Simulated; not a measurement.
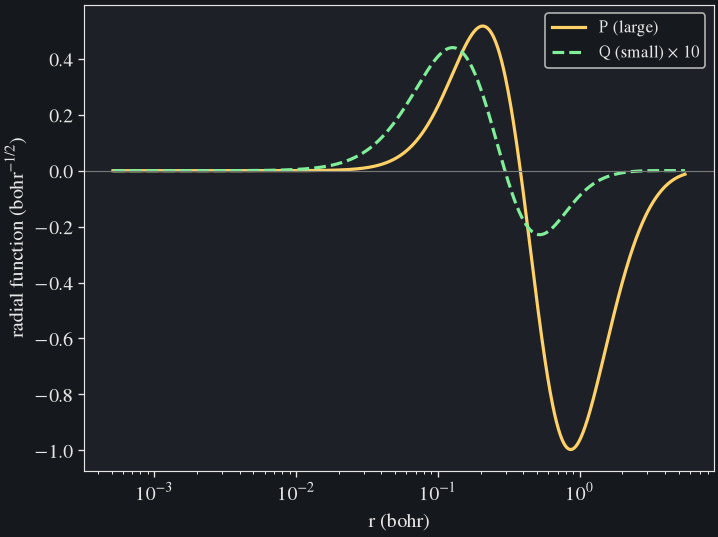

Cf²⁺ (Z = 98, 96 electrons); electrons: [Rn] 5f10 (5f5/2: 6, 5f7/2: 4). Level of theory: Dirac Kohn-Sham, PBE, spin-unpolarised, spherical densities, point nucleus. Computed with the in-house radial solver.

The plot shows the large and small radial components of the 5f5/2 spinor.

Q: Describe it and give its main numbers.

Answer: The spinor has κ = 3: the large component has l = 3 and 1 radial node (r = 0.382 bohr), the small one has l = 2. The small component carries 0.046 % of the norm; ⟨r⟩ = 1.17 bohr and the eigenvalue is −18.9 eV.

Timing: the run behind this took 0.24 s of wall time on one thread (processor not recorded).
